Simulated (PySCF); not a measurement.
## NMR shielding calculation of C$_{4}$H$_{8}$NOS (charge +1)

The run: NMR shielding calculation of C$_{4}$H$_{8}$NOS, charge +1. Method and program: GIAO PBE0/pcSseg-1 NMR shielding, non-relativistic, gas phase (PySCF 2.14.0).

The geometry comes from this level: GFN2-xTB. Figures and captions count atoms from 1; the log counts them from 0 in places.

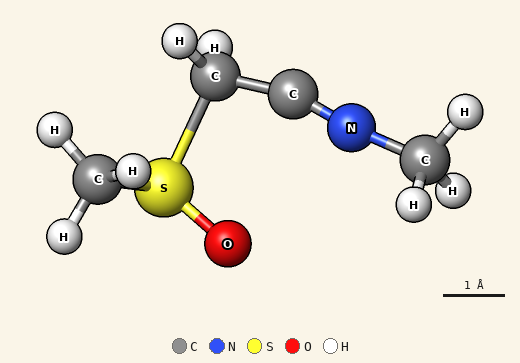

Figure 1. The input geometry (ball-and-stick view, seen at a tilt). Bond lengths as drawn: C–C 1.38 Å, C–H 1.08 to 1.09 Å, C–N 1.16 to 1.38 Å, C–S 1.83 to 2.03 Å and O–S 1.44 Å.

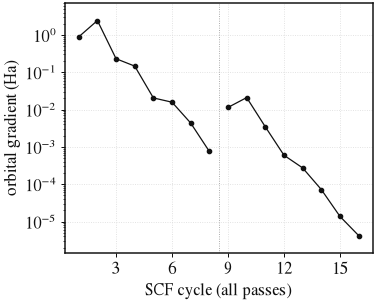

Figure 2. Convergence of the self-consistent field: orbital gradient against the SCF cycle. The dotted line marks the change from a coarse to the final integration grid. The first 8 cycles use a coarse grid, the final grid takes over at cycle 9, and the field converges after 16 cycles in all.

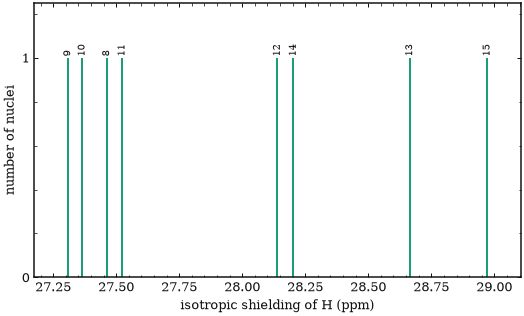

Figure 3. Isotropic shieldings of the hydrogen nuclei in this fixed geometry, labelled by atom number; shielding grows to the right, so chemical shift grows to the left. The least shielded is H9 (27.3 ppm), the most shielded H15 (29.0 ppm).

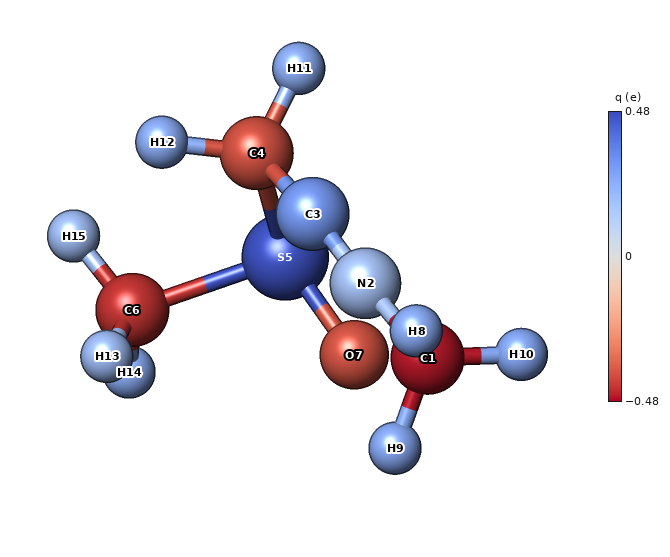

Figure 4. ESP-fitted charges, as the colour of each atom (ball-and-stick view, seen at a tilt; atoms are numbered from 1 in the order of the input). By element: C −0.46 to +0.29, N +0.16, S +0.46, O −0.37 and H +0.17 to +0.24 e.

The input that produced these results follows, with the program's output.

The input:
```
{"job": {"kind": "nmr", "xc": "PBE0", "basis": "pcSseg-1"}, "charge": 1, "multiplicity": 1}
C      2.798422     0.209355     0.605146
N      1.689152     0.038664    -0.189379
C      0.826005    -0.074599    -0.949699
C     -0.385869    -0.350333    -1.544571
S     -1.492844    -1.113870    -0.025704
C     -2.557564     0.360550     0.146152
O     -0.592093    -1.092513     1.102698
H      3.565908     0.777390     0.074857
H      2.501701     0.741140     1.511819
H      3.188529    -0.772759     0.880791
H     -0.317369    -1.139510    -2.290996
H     -0.886934     0.523890    -1.950499
H     -1.970297     1.240354     0.387736
H     -3.238002     0.158906     0.970411
H     -3.133157     0.501324    -0.761986
```

The first line tells a small driver script what to run in PySCF; the rest is the geometry in Å.

Command:
```bash
OMP_NUM_THREADS=1 python <driver script> task.json out
```

What the program printed:
```
coarse grid: 13080 points
cycle   1  E = -684.3169695275  dE =  1.545e+00  |g| = 8.922e-01  |ddm| = 3.558e+00
cycle   2  E = -683.0867505381  dE =  1.230e+00  |g| = 2.439e+00  |ddm| = 3.318e+00
cycle   3  E = -684.4665209890  dE = -1.380e+00  |g| = 2.311e-01  |ddm| = 2.858e+00
cycle   4  E = -684.4754708808  dE = -8.950e-03  |g| = 1.465e-01  |ddm| = 4.060e-01
cycle   5  E = -684.4806246440  dE = -5.154e-03  |g| = 2.056e-02  |ddm| = 1.536e-01
cycle   6  E = -684.4806658200  dE = -4.118e-05  |g| = 1.579e-02  |ddm| = 2.314e-02
cycle   7  E = -684.4807161100  dE = -5.029e-05  |g| = 4.362e-03  |ddm| = 1.056e-02
cycle   8  E = -684.4807203001  dE = -4.190e-06  |g| = 7.550e-04  |ddm| = 3.755e-03
final grid: 121760 points
cycle   9  E = -684.5334495613  dE = -1.689e-05  |g| = 1.145e-02  |ddm| = 2.784e-02
cycle  10  E = -684.5333834561  dE =  6.611e-05  |g| = 2.100e-02  |ddm| = 2.955e-02
cycle  11  E = -684.5334769165  dE = -9.346e-05  |g| = 3.449e-03  |ddm| = 2.145e-02
cycle  12  E = -684.5334792528  dE = -2.336e-06  |g| = 5.973e-04  |ddm| = 2.735e-03
cycle  13  E = -684.5334793162  dE = -6.335e-08  |g| = 2.734e-04  |ddm| = 5.070e-04
cycle  14  E = -684.5334793311  dE = -1.497e-08  |g| = 7.195e-05  |ddm| = 2.297e-04
cycle  15  E = -684.5334793324  dE = -1.243e-09  |g| = 1.371e-05  |ddm| = 7.508e-05
cycle  16  E = -684.5334793324  dE = -3.865e-11  |g| = 4.209e-06  |ddm| = 1.358e-05
converged SCF energy = -684.5334793324

GIAO shielding tensors (ppm)
atom      isotropic    diamagn.    paramagn.     s11        s22        s33       span
  0 C      160.722     248.752     -88.030    140.834    143.635    197.696     56.861
  1 N       82.960     335.529    -252.570    -40.798    -22.665    312.342    353.140
  2 C       71.984     269.328    -197.343    -24.163    -15.381    255.497    279.660
  3 C      147.340     259.706    -112.366    103.133    157.538    181.347     78.214
  4 S       45.851    1054.266   -1008.414   -166.521     78.608    225.467    391.988
  5 C      134.980     256.132    -121.151    103.310    117.270    184.361     81.050
  6 O      136.383     402.588    -266.205   -217.368    156.189    470.328    687.696
  7 H       27.462      25.111       2.351     22.334     25.434     34.617     12.283
  8 H       27.307      28.983      -1.676     22.282     25.851     33.790     11.508
  9 H       27.364      26.561       0.803     22.738     25.346     34.009     11.271
 10 H       27.523      29.147      -1.625     23.146     25.625     33.797     10.651
 11 H       28.139      31.508      -3.369     23.836     26.850     33.731      9.895
 12 H       28.664      32.783      -4.119     25.383     27.786     32.823      7.440
 13 H       28.202      28.108       0.094     25.310     25.594     33.702      8.393
 14 H       28.971      29.407      -0.436     25.648     26.924     34.341      8.693
```

Key numbers:

- outcome: converged
- total energy: −684.533479 hartree
- HOMO: −11.74 eV
- LUMO: −6.68 eV
- isotropic shielding, C: 72.0 to 160.7 ppm
- isotropic shielding, N: 83.0 ppm
- isotropic shielding, S: 45.9 ppm
- isotropic shielding, O: 136.4 ppm
- isotropic shielding, H: 27.3 to 29.0 ppm
- hardware: 1 CPU thread, shared host
- wall time: 20 s
- peak memory: 0.73 GiB

Hardware used: one thread of Arm Neoverse V1. The machine was shared with other jobs.
